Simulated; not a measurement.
**Cs₂Rb: single-point calculation**

- system: Cs₂Rb (6 atoms in the cell)
- method: DFT, PBE, plane waves, PAW, no spin polarisation

The structure was made by a generator, so it may or may not be a known phase. Figures and captions count atoms from 1; the log counts them from 0 in places.

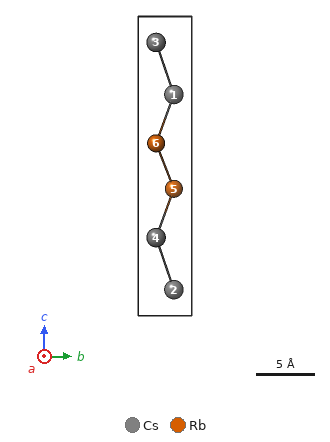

The structure as given in the input (ball-and-stick view of the cell of the calculation, along the a axis; atoms are numbered from 1 in the order of the input).

## Input file
```yaml
crystal:
  lattice:
    - [5.3886884771, 0.0, 0.0]
    - [-2.6943442385, 4.6667411142, 0.0]
    - [0.0, 0.0, 26.1991393491]
  atoms:
    - { symbol: Cs, position: [0.3333333333, 0.6666666667, 0.739176] }
    - { symbol: Cs, position: [0.3333333333, 0.6666666667, 0.086877] }
    - { symbol: Cs, position: [0.6666666667, 0.3333333333, 0.913123] }
    - { symbol: Cs, position: [0.6666666667, 0.3333333333, 0.260824] }
    - { symbol: Rb, position: [0.3333333333, 0.6666666667, 0.423988] }
    - { symbol: Rb, position: [0.6666666667, 0.3333333333, 0.576012] }
basis:
  ecutwfc: 420
kpoints:
  mp_grid: { grid: [18, 18, 3] }
hamiltonian:
  xc: pbe
scf:
  occupations: { method: gaussian, width: 0.1 }
output:
  forces: true
  eigenvalues: true
  stress: true
```

Machine: 4 threads of Arm Neoverse V2, 24 GiB of memory available, shared host.

Launch command:
```bash
dft run input.yaml --threads 4 --pin off --max-ram 8192MiB --backend cpu --events-out ev --progress --plain --runs-dir out
```

## Log
```
Engine: dft, aarch64-unknown-linux-gnu
Pseudopotentials: kind: paw
Pseudopotential: Cs, paw, valence charge 9, recommended cutoff 420 eV (normal), Cs.paw
Pseudopotential: Rb, paw, valence charge 9, recommended cutoff 420 eV (normal), Rb.paw
Functional definition: PBE
  parameter kappa = 0.804
  parameter beta = 0.06672455060314922
  exchange = pbe_x(kappa = kappa, mu = beta*pi^2/3)
  correlation = pbe_c(beta = beta)
Crystal: 6 atoms, lattice volume = 658.846 Å³
Basis set: ecut = 420 eV, 12777 PW (Γ), exchange–correlation on 80×80×360 points (8 copies of the dense FFT grid, shifted against one another)
Bands: 33, of which v1, the nominal top of the filled ones, is band 27 counted from 1 (26 counted from 0)
Symmetry: 12 space group operations
Space group: P-3m1 (ITA 164), of the structure as read, at distance tolerance 8.7e-5 Å
k-points: 101 of 972
Non-local potential: Cs, projectors of the file, l = 0: 3, l = 1: 2, l = 2: 2, l = 3: 2
Non-local potential: Rb, projectors of the file, l = 0: 3, l = 1: 2, l = 2: 2
PAW form: soft (Blöchl's): semilocal exchange-correlation on the pseudo side does not see the compensation charge
PAW one-centre angular grid: Cs, 194 points (default); XC on 64 Gauss nodes
PAW one-centre angular grid: Rb, 110 points (default); XC on 64 Gauss nodes
Initial density: superposition of atomic densities (neutral atoms: chi_scale 0, normalization atom), corrected by the library's trained network
Initial wavefunctions: pseudopotential atomic-orbital guess
Functional: x = pbe(κ = 0.804, μ = 0.2195149727645171), c = pbe(β = 0.06672455060314922)
SCF iter   1: F=—  HF=-29217.748338 eV  |F-HF|=—  |Δ(HF+E_count)|=         —  Δρ=3.91e-4  dr2=1.24e-2  ethr=1.77e-3  ⟨swp⟩=9.8  Hψ=15826  notcnv=0
preconditioner: auto → Kerker (q_TF=auto, 1.798 Å⁻¹)  [metal: Δε(μ)=0.013 eV  Ē_g=1.351 eV  σ=0.100 eV  W_gap=0.07  n_scr=68 (ndim 8)  ℏωp=3.5 eV  f_vac=0.000  D(μ)=7.02/eV (n_scr^D=28)]
SCF iter   2: F=—  HF=-29217.748654 eV  |F-HF|=—  |Δ(HF+E_count)|=   3.16e-4  Δρ=2.52e-4  dr2=1.59e-2  ethr=2.30e-5  ⟨swp⟩=2.5  Hψ=6731  notcnv=0  defer=3
SCF iter   3: F=—  HF=-29217.748497 eV  |F-HF|=—  |Δ(HF+E_count)|=   1.57e-4  Δρ=2.01e-4  dr2=1.07e-2  ethr=2.30e-5  ⟨swp⟩=1.0  Hψ=3311  notcnv=0  defer=3
SCF iter   4: F=—  HF=-29217.748285 eV  |F-HF|=—  |Δ(HF+E_count)|=   2.12e-4  Δρ=1.45e-4  dr2=3.70e-3  ethr=1.97e-5  ⟨swp⟩=1.0  Hψ=3310  notcnv=0  defer=3
SCF iter   5: F=—  HF=-29217.748198 eV  |F-HF|=—  |Δ(HF+E_count)|=   8.71e-5  Δρ=1.14e-4  dr2=2.00e-3  ethr=6.85e-6  ⟨swp⟩=1.5  Hψ=3384  notcnv=0  defer=3
SCF iter   6: F=—  HF=-29217.748176 eV  |F-HF|=—  |Δ(HF+E_count)|=   2.24e-5  Δρ=7.40e-5  dr2=1.22e-3  ethr=3.71e-6  ⟨swp⟩=1.0  Hψ=3311  notcnv=0  defer=3
SCF iter   7: F=—  HF=-29217.748151 eV  |F-HF|=—  |Δ(HF+E_count)|=   2.44e-5  Δρ=3.35e-5  dr2=2.80e-4  ethr=2.26e-6  ⟨swp⟩=1.0  Hψ=3310  notcnv=0  defer=3
SCF iter   8: F=—  HF=-29217.748141 eV  |F-HF|=—  |Δ(HF+E_count)|=   1.07e-5  Δρ=1.18e-5  dr2=3.50e-5  ethr=5.19e-7  ⟨swp⟩=1.3  Hψ=3358  notcnv=0  defer=3
SCF iter   9: F=—  HF=-29217.748237 eV  |F-HF|=—  |Δ(HF+E_count)|=   9.60e-5  Δρ=2.12e-6  dr2=1.29e-7  ethr=1.85e-10  ⟨swp⟩=14.1  Hψ=22216  notcnv=0
SCF iter  10: F=-29217.748237 eV  HF=-29217.748237 eV  |F-HF|=2.80e-9  |Δ(HF+E_count)|=   1.89e-9  Δρ=8.55e-7  dr2=2.29e-8  ethr=1.85e-10  ⟨swp⟩=4.8  Hψ=11963  notcnv=0
SCF 1 converged in 10 iterations: F = -29217.748237 eV  dr2 = 2.29e-8
  greatest PAW one-centre occupation: 0.975 electrons in one spin orbital (limit 2), on the Rb atom at site 5 (counted from 0), in its partial waves of l = 0
```

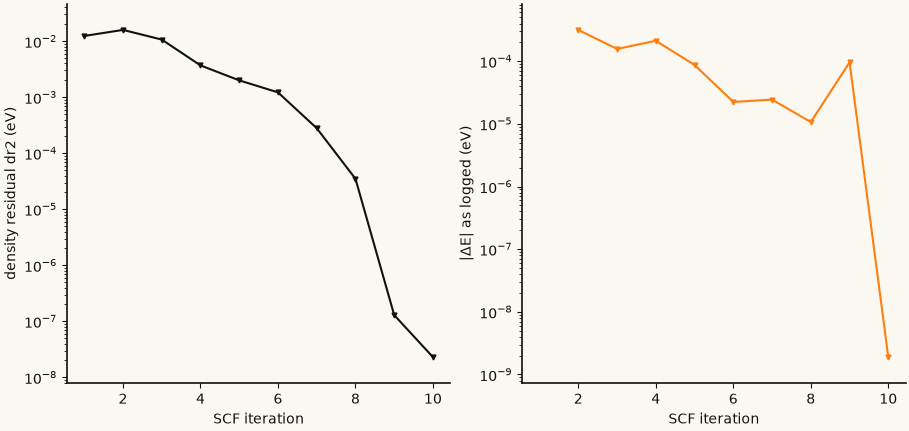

Convergence of the self-consistent field: density residual dr2 and size of the energy change against the SCF iteration. The residual falls almost steadily, with no more than small rises.

```
SCF converged after 10 iterations
Free energy (F): -29217.748237 eV
Harris-Foulkes:  -29217.748237 eV  (|F-HF|=2.80e-9)
Internal energy: -29217.712762 eV  (E = F + TS)
E sigma→0 (E₀):  -29217.730499 eV
Entropy (-TS):   -0.035474 eV (-5.912 meV/atom)
Fermi energy:    2.041035 eV
--- Per-component energies (eV) ---
  E_band       = -612.375500
  E_kinetic    = 944.104921
  E_local      = -3066.700743  (includes V_loc(G=0)·N_el)
  E_nonlocal   = 467.945797
  E_hartree    = 983.811441
  E_xc         = -949.751336
  E_vxc        = -768.128927  (∫ρ·V_xc dr)
  E_paw        = -25503.066346  (= ΣΔE_a)
  E_vpaw       = -157.220531  (= ΣTr[D̂ρ^β])
  E_aug_tail   = -0.000007  (compensation charges beyond the density's cutoff)
  E_ewald      = -2094.056488
  E_smearing   = -0.035474  (= −TS)
  E_closure    = -0.000000  (closes the sum)
  Σ components = -29217.748237   (vs F -29217.748237, Δ=0.00e0)
--- Forces (eV/Å), atoms counted from 1 ---
  atom   1  Cs     0.00000000     0.00000000    -0.00194156
  atom   2  Cs     0.00000000     0.00000000     0.00059836
  atom   3  Cs    -0.00000000    -0.00000000    -0.00059836
  atom   4  Cs    -0.00000000    -0.00000000     0.00194156
  atom   5  Rb     0.00000000     0.00000000     0.00089587
  atom   6  Rb    -0.00000000    -0.00000000    -0.00089587
  max |Σ_I F_I| component: 1.45e-18 eV/Å
--- Stress (GPa, compression-positive) ---
       -0.020869      -0.000000      -0.000000
       -0.000000      -0.020869       0.000000
       -0.000000       0.000000      -0.033567
  P = ⅓ Tr σ = -0.0251 GPa (-0.251 kbar)
--- Band table (eV; the first three rows and the last of 101) ---
  k-point 0: bands = ["-26.9185", "-26.9167", "-21.8117", "-21.8114", "-21.8083", "-21.8060", "-11.0303", "-10.9882", "-10.9821", "-10.9821", "-10.9741", "-10.9741", "-8.6746", "-8.6433", "-8.6046", "-8.5727", "-8.5704", "-8.5704", "-8.5687", "-8.5687", "-8.5626", "-8.5626", "-8.5566", "-8.5566", "0.2901", "0.5818", "0.6030", "1.3345", "1.3584", "2.0759", "2.7671", "3.3589", "3.4454"]
  k-point 1: bands = ["-26.9185", "-26.9167", "-21.8117", "-21.8114", "-21.8083", "-21.8060", "-11.0303", "-10.9882", "-10.9821", "-10.9821", "-10.9741", "-10.9741", "-8.6746", "-8.6433", "-8.6046", "-8.5728", "-8.5704", "-8.5704", "-8.5687", "-8.5687", "-8.5626", "-8.5626", "-8.5566", "-8.5566", "0.3158", "0.4433", "0.8027", "1.0585", "1.6400", "1.9460", "2.8904", "3.1316", "3.6686"]
  k-point 2: bands = ["-26.9185", "-26.9167", "-21.8116", "-21.8113", "-21.8082", "-21.8059", "-11.0299", "-10.9892", "-10.9824", "-10.9823", "-10.9751", "-10.9742", "-8.6735", "-8.6427", "-8.6049", "-8.5752", "-8.5725", "-8.5719", "-8.5714", "-8.5696", "-8.5652", "-8.5634", "-8.5600", "-8.5573", "0.3181", "0.6091", "0.6313", "1.3618", "1.3835", "2.1062", "2.7678", "3.3638", "3.4462"]
  k-point 100: bands = ["-26.9166", "-26.9166", "-21.8057", "-21.8057", "-21.8022", "-21.8022", "-11.0170", "-11.0170", "-11.0104", "-10.9953", "-10.9901", "-10.9901", "-8.6602", "-8.6602", "-8.6593", "-8.6530", "-8.6502", "-8.6502", "-8.6418", "-8.6306", "-8.6023", "-8.6023", "-8.5907", "-8.5907", "2.6538", "2.6538", "2.7090", "2.7378", "2.7378", "2.7439", "2.8403", "2.9085", "2.9486"]
```

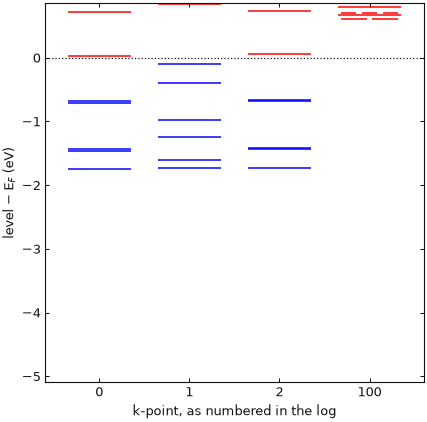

Kohn–Sham levels near the Fermi level (dotted) at the few k-points that the log prints; levels within 0.02 eV of each other stand side by side. The system is metallic on the full mesh.

## Key numbers

| quantity | value |
| --- | --- |
| outcome | converged |
| space group (tolerance 0.01 Å) | P-3m1 (164) |
| electrons treated | 54 |
| free energy | −29217.7482 eV |
| Fermi energy | 2.041 eV |
| gap on the k-point mesh | none (metallic) |
| pressure | −0.03 GPa |
| largest force (length of the vector) | 0.002 eV/Å |
| wall time | 38 s (CPU time 2.5 min) |
| peak memory | 2 GiB |

## Notes

Settings chosen away from the usual ones: kpoints.mp_grid.grid set to [18, 18, 3] (from [12, 12, 2]).
